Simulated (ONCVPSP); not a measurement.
# Pseudopotential generation for Lr

System: lawrencium (Lr, Z = 103), core [Xe] 4f14 5d10 6s2, reference valence 5f14 6p6 (an ion of charge +3), valence charge 23.
Method: ONCV potential, PBE, fully relativistic, made with ONCVPSP 4.0.1.

## Input
```
# ATOM AND REFERENCE CONFIGURATION
# atsym  z   nc   nv     iexc    psfile
  Lr 103.00   14    2        4      upf
#
#   n    l    f
    1    0    2.00
    2    0    2.00
    2    1    6.00
    3    0    2.00
    3    1    6.00
    3    2   10.00
    4    0    2.00
    4    1    6.00
    4    2   10.00
    4    3   14.00
    5    0    2.00
    5    1    6.00
    5    2   10.00
    6    0    2.00
    5    3   14.00
    6    1    6.00
#
# PSEUDOPOTENTIAL AND OPTIMIZATION
# lmax
    3
#
#   l,   rc,      ep,       ncon, nbas, qcut
    0    1.90    0.23    5    8    3.50
    1    2.15    0.00    4    7    6.40
    2    2.00    0.03    4    8    4.60
    3    1.25    0.00    4    9   15.10
#
# LOCAL POTENTIAL
# lloc, lpopt,  rc(5),   dvloc0
    4    5    0.90    0.00
#
# VANDERBILT-KLEINMAN-BYLANDER PROJECTORs
# l, nproj, debl
    0    2    1.30
    1    2    3.30
    2    2    1.90
    3    2    3.60
#
# MODEL CORE CHARGE
# icmod, fcfact, rcfact
    3    2.50    1.60
#
# LOG DERIVATIVE ANALYSIS
# epsh1, epsh2, depsh
   -4.00    5.00    0.02
#
# OUTPUT GRID
# rlmax, drl
    6.00    0.01
#
# TEST CONFIGURATIONS
# ncnf
    4
# nvcnf
#   n    l    f
    4
    5    3   14.00
    6    1    6.00
    7    0    2.00
    7    1    1.00
#
    3
    5    3   14.00
    6    1    6.00
    7    0    2.00
#
    3
    5    3   14.00
    6    1    6.00
    7    0    1.00
#
    4
    5    3   14.00
    6    1    5.00
    7    0    2.00
    7    1    1.00
#
```

Hardware: 1 CPU thread, shared host.

Run as:
```bash
oncvpspr.x < Lr.dat > Lr.out
```

## The program's output (extracts)
```
ONCVPSP  (Optimized Norm-Conservinng Vanderbilt PSeudopotential)
relativistic version 4.0.1

#   n    l    f        energy (Ha)
    1    0    2.00    -5.6547544D+03
    2    0    2.00    -1.1053622D+03
    2    1    6.00    -8.1703685D+02    -1.0686353D+03
    3    0    2.00    -2.8925419D+02
    3    1    6.00    -2.1308546D+02    -2.7276473D+02
    3    2   10.00    -1.7744481D+02    -1.8859562D+02
    4    0    2.00    -7.8997548D+01
    4    1    6.00    -5.4954482D+01    -7.1369877D+01
    4    2   10.00    -4.0508860D+01    -4.3359901D+01
    4    3   14.00    -2.4425999D+01    -2.5231759D+01
    5    0    2.00    -1.9193853D+01
    5    1    6.00    -1.1649278D+01    -1.6007383D+01
    5    2   10.00    -6.4647956D+00    -7.1003550D+00
    6    0    2.00    -3.5399075D+00
    5    3   14.00    -1.3222433D+00    -1.4202407D+00
    6    1    6.00    -1.8813348D+00    -2.5716870D+00

Reference configufation results
  iterations    24
  all-electron total energy (Ha)   -3.77839786D+04

Begin loop to  construct optimized pseudo wave functions
and semi-local pseudopoentials for all angular momenta

WARNING wellstate: moderately localized bound state found for n= 7 l=  0
WARNING scattering state with energy  0.05000000
WARNING will be used for the first projector

   Wellstate for l =  0  n =  8 kap= -1
     eigenvalue =   0.0500
     asymptotic potential =   0.5500
     half-point radius =  2.9804

   Wellstate for l =  0  n =  9 kap= -1
     eigenvalue =   1.3500
     asymptotic potential =   1.8500
     half-point radius =  3.6840

Calculating optimized projector #   1

 for l=   0

    Fraction of norm inside rc  0.054138
    Optimizing pswf for qcut=   3.50 a_B^-1,  ecut=   6.12 Ha
    Residual kinetic energy error=  4.80D-03 Ha
 ERROR pspot:  first pseudo wave function has node,          program will stop
 ERROR pspot: try changing psp parameters for this l
```

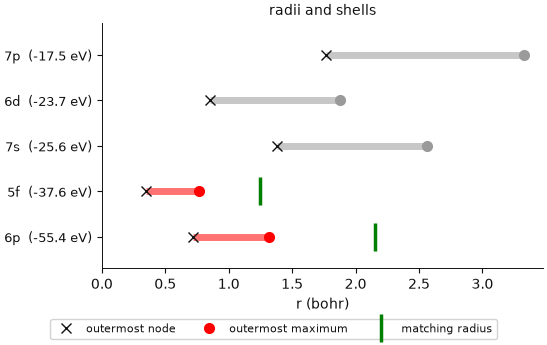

Fig. 1: Outer shells of the all-electron reference atom: each bar runs from the outermost node (or the nucleus) to the outermost maximum of u(r); the tick is the radius chosen for the pseudo-wave. Shells without a tick have no pseudo-wave of their own. Levels, nodes and maxima are from ld1.x, scalar-relativistic.

- Radii against the shells: 6p: 2.15 bohr, outside the maximum; 5f: 1.25 bohr, outside the maximum.

## What the run reported

| quantity | value |
| --- | --- |
| outcome | ended with an error |

## Diagnosis

The generator stopped with the message “ERROR pspot: first pseudo wave function has node, program will stop”. In words: the optimised pseudo-wave of the first projector has a node, so the radial equation cannot be inverted for a potential. It was at work on the s channel when it stopped.

Timing: the ONCVPSP run behind this lasted 0.32 s of wall time on one thread (processor not recorded).
